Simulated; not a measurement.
# YbTlO2: a trial structure relaxed, part 3 of 3

Where does this trial cell of YbTlO2 go when cell and atoms are let free?

DFT PBE, scalar-relativistic, plane waves, PAW. Earlier steps stand in the parts before.

### 4 Final relaxation

The end of the coarse run is made exact in the group found at a tolerance of 0.06 Å and reduced to its primitive cell.

File input.yaml:

```yaml
crystal:
  lattice:
    - [3.3414888248, 0.0, 0.0]
    - [0.0, 3.3414888248, 0.0]
    - [0.0, 0.0, 7.6133423845]
  atoms:
    - { symbol: Yb, position: [0.0, 0.0, 0.0], spin: 0.28 }
    - { symbol: Tl, position: [0.0, 0.0, 0.5] }
    - { symbol: O, position: [0.5, 0.5, 0.0] }
    - { symbol: O, position: [0.5, 0.5, 0.5] }
basis:
  ecutwfc: 420
kpoints:
  mp_grid: { grid: [14, 14, 6] }
hamiltonian:
  xc: pbe
scf:
  occupations: { method: gaussian, width: 0.1 }
output:
  forces: true
  stress: true
  eigenvalues: true
  populations: true
  write_density: true
  write_potential: true
  elf: true
  volumetric_format: npy
magnetization:
  spin_polarized: true
relax:
  adjacent_minimum: "off"
  f_tol: 0.01
  max_steps: 80
  cell: { stress_tol: 0.05 }
```

Started as:

```bash
dft run input.yaml --threads 1 --pin off --max-ram 2048MiB --backend cpu --events-out ev --progress --plain --runs-dir out
```

The log of the run, shortened:

```text
Warning: where an SCF of this run starts from atoms to list the orders of its open shells, Yb (site 0, from 0) starts with 0.44 μB on its 4f shell, in the place of the 0.28 μB that the deck gives it: an open f shell starts with all that it can hold by Hund's first rule. To start from [...]
Warning: RAYON_NUM_THREADS=1 ignored (pool sized by the plan → 1); use --threads N
[...]
  cell:  # Å, volume = 86.7200 Å³
    - [3.340838914761179, 1.1434540926879775e-35, 0.0]
    - [2.286908185375955e-36, 3.340838914761179, 0.0]
    - [0.0, 0.0, 7.769769530006827]
  atoms:
    - { symbol: Yb, position: [-6.110550698910462e-36, 4.925026470048731e-38, 0.0] }
    - { symbol: Tl, position: [-2.9444622538791343e-36, -8.23182995708145e-37, 0.5] }
    - { symbol: O, position: [0.5, 0.5, 0.0] }
    - { symbol: O, position: [0.5, 0.5, 0.5] }
--- Löwdin populations: 4 sites ---
  site symbol       q [e]    m [muB]
     0     Yb     23.3110     0.2345
     1     Tl     12.3299    -0.0031
     2      O      6.6155     0.0200
     3      O      6.6328    -0.0049
  spilling = 0.002261 (of n_electrons = 49.000000)
```

Run time: 15 min. Hardware: 1 thread of Arm Neoverse N1, shared host; peak memory 0.77 GiB.

Step by step:

```
step  energy from step 1 (eV/cell)  largest force component (eV/Å)  pressure (GPa)  volume (Å³)
   1                        0.0000                          0.0000            0.09        85.01
   2                        0.0004                          0.0000            0.04        85.77
   3                        0.0013                          0.0000            0.00        86.27
   4                       -0.0018                          0.0000            0.05        86.27
   5                       -0.0010                          0.0000            0.01        86.72
   6                       -0.0020                          0.0000            0.01        86.72
```

Step 1 is the start. Steps 4, 6 each repeat the geometry before them on a plane-wave basis chosen anew, so the energy can jump there without any move. The walk judges its steps with a correction for the finite basis (Pulay term) that this column leaves out, so accepted steps can climb here and lower ones be refused.

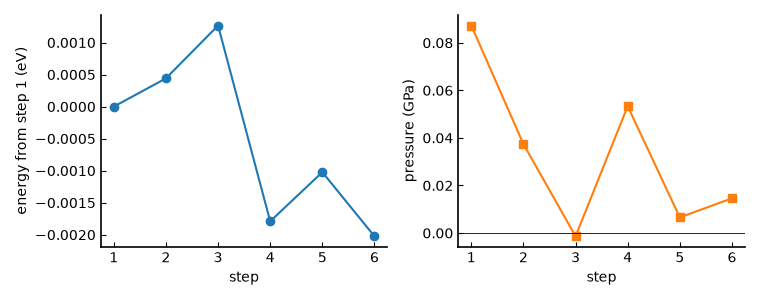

Energy and pressure along the relaxation.

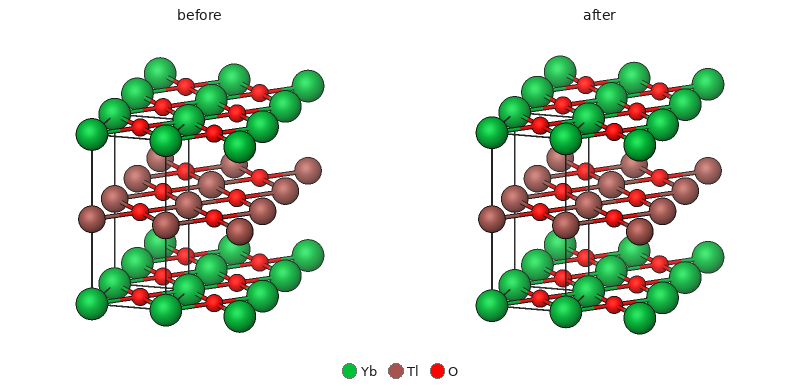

Before and after, at one scale.

|  | before | after | change |
| --- | --- | --- | --- |
| a (Å) | 3.341 | 3.341 | 0.0 % |
| b (Å) | 3.341 | 3.341 | 0.0 % |
| c (Å) | 7.613 | 7.770 | +2.1 % |
| volume (Å³/atom) | 21.25 | 21.68 | +2.0 % |
| shortest distance (Å) | 2.363 | 2.362 | 0.0 % |
| space group (0.01 Å) | P4/mmm | P4/mmm | same |

The run keeps the 16 symmetry operations of the start, so it could not have lowered the symmetry.

Per atom:

| atom | moment in the atom's sphere (μB) | Löwdin electrons |
| --- | --- | --- |
| Yb1 | 0.25 | 23.31 |
| Tl2 | 0.00 | 12.33 |
| O3 | 0.01 | 6.62 |
| O4 | 0.00 | 6.63 |

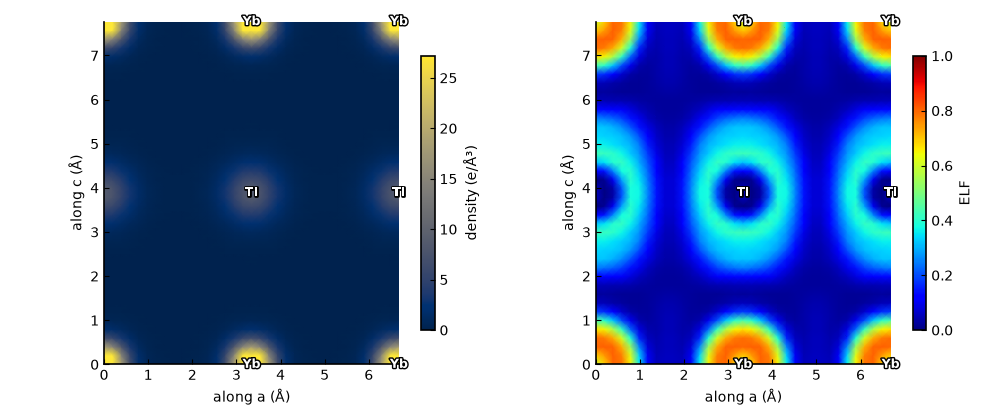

Density (left) and ELF (right) in a lattice plane of the grid's cell (edges 3.34 and 7.77 Å, at 0.000 of the third edge), which holds Yb and Tl. Only atoms in the plane are labelled; the density scale stops at 27.19 e/Å³. Both are smooth fields of the valence electrons: close to the nuclei they are not physical.

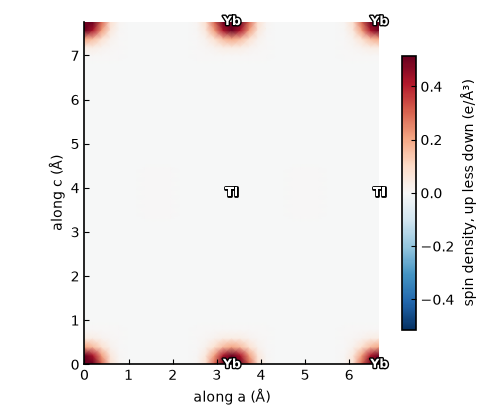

Spin density in a lattice plane of the grid's cell (edges 3.34 and 7.77 Å, at 0.000 of the third edge), which holds Yb and Tl.

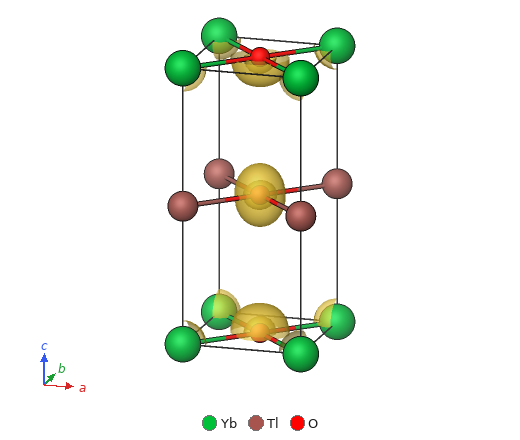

Surface of ELF = 0.77, drawn in one cell.

Outside the cores ELF peaks at 0.84 beside O, off the lines to its neighbours, 0.7 Å from O; 0.83 in the shell around O, 0.6 Å from O.

### 5 Changed: xc pbesol, mixing.algorithm msr1, mixing.beta 0.05, mixing.ndim 8, ecutwfc left out

File input.yaml:

```yaml
crystal:
  lattice:
    - [3.3408389148, 0.0, 0.0]
    - [0.0, 3.3408389148, 0.0]
    - [0.0, 0.0, 7.76976953]
  atoms:
    - { symbol: Yb, position: [0.0, 0.0, 0.0], spin: 0.28 }
    - { symbol: Tl, position: [0.0, 0.0, 0.5] }
    - { symbol: O, position: [0.5, 0.5, 0.0] }
    - { symbol: O, position: [0.5, 0.5, 0.5] }
kpoints:
  mp_grid: { grid: [14, 14, 6] }
hamiltonian:
  xc: pbesol
scf:
  occupations: { method: gaussian, width: 0.1 }
  mixing: { algorithm: msr1, beta: 0.05, ndim: 8 }
output:
  forces: true
  eigenvalues: true
  stress: true
magnetization:
  spin_polarized: true
```

Started as:

```bash
dft run input.yaml --threads 1 --pin off --max-ram 2048MiB --backend cpu --events-out ev --progress --plain --runs-dir out
```

The log of the run, shortened:

```text
Warning: where an SCF of this run starts from atoms to list the orders of its open shells, Yb (site 0, from 0) starts with 0.44 μB on its 4f shell, in the place of the 0.28 μB that the deck gives it: an open f shell starts with all that it can hold by Hund's first rule. To start from [...]
Warning: RAYON_NUM_THREADS=1 ignored (pool sized by the plan → 1); use --threads N
[...]
[... 3 set-up lines as earlier in the session ...]
[...]
Free energy (F): -26094.179001 eV
[...]
E sigma→0 (E₀):  -26094.166681 eV
Entropy (-TS):   -0.024640 eV (-6.160 meV/atom)
Fermi energy:    8.416210 eV
[...]
--- Forces (eV/Å), atoms counted from 1 ---
  atom   1  Yb    -0.00000000     0.00000000     0.00000000
  atom   2  Tl    -0.00000000     0.00000000     0.00000000
  atom   3  O      0.00000000     0.00000000     0.00000000
  atom   4  O      0.00000000     0.00000000     0.00000000
[...]
--- Stress (GPa, compression-positive) ---
       -4.478906       0.000000       0.000000
        0.000000      -4.478906       0.000000
        0.000000       0.000000      -0.856557
  P = ⅓ Tr σ = -3.2715 GPa (-32.715 kbar)
--- Band table (eV; the first three rows and the last of 288) ---
[...]
```

It took 3.6 min on 1 thread of Arm Neoverse N1, shared host; peak memory 0.75 GiB.

| run | ending | energy change | pressure (GPa) | gap (eV) | abs. moment (μB) | force (eV/Å) | cycles | time |
| --- | --- | --- | --- | --- | --- | --- | --- | --- |
| step 4 | converged | - | 0.0 | 0.00 | 0.28 | 0.00 | - | 15 min |
| variant | converged | not comparable | -3.3 | 0.00 | 0.28 | 0.00 | 24 | 3.6 min |

A change of functional puts the total energy on another scale; the pressure goes from 0.0 to -3.3 GPa. At this fixed cell a lower pressure means that this functional prefers a smaller volume than the reference.

### 6 What came out

The summary covers parts 1 to 3. Changes of volume or cell count from the first structure of part 1.

```
                                                              quantity                                                                      value
                                symmetry at the end (tolerance 0.05 Å)                                               space group P4/mmm (No. 123)
                                                     conventional cell  a = 3.341 Å, b = 3.341 Å, c = 7.770 Å, α = 90.00°, β = 90.00°, γ = 90.00°
                                                                volume                                                              21.68 Å³/atom
energy over the elements (uncorrected; H, N, O, F and Cl as molecules)                                                              -1.33 eV/atom
                                                       gap on the mesh                                                               none (metal)
                                                          total moment                                                               0.25 μB/cell
```

What this shows: The space group P4/mmm (No. 123) is kept, and the volume per atom grows by 20.2 % from the first guess. It lies below the elements, which doesn't yet make it stable: competing phases were not computed in this session. No finished test with a distortion of lower symmetry is shown, so the end may be a saddle point. The runs treat Tl, Yb without spin-orbit coupling. Where the f shell of Ce or Yb is open, it has no Hubbard U here, which places its levels poorly. Other magnetic orders were not searched.
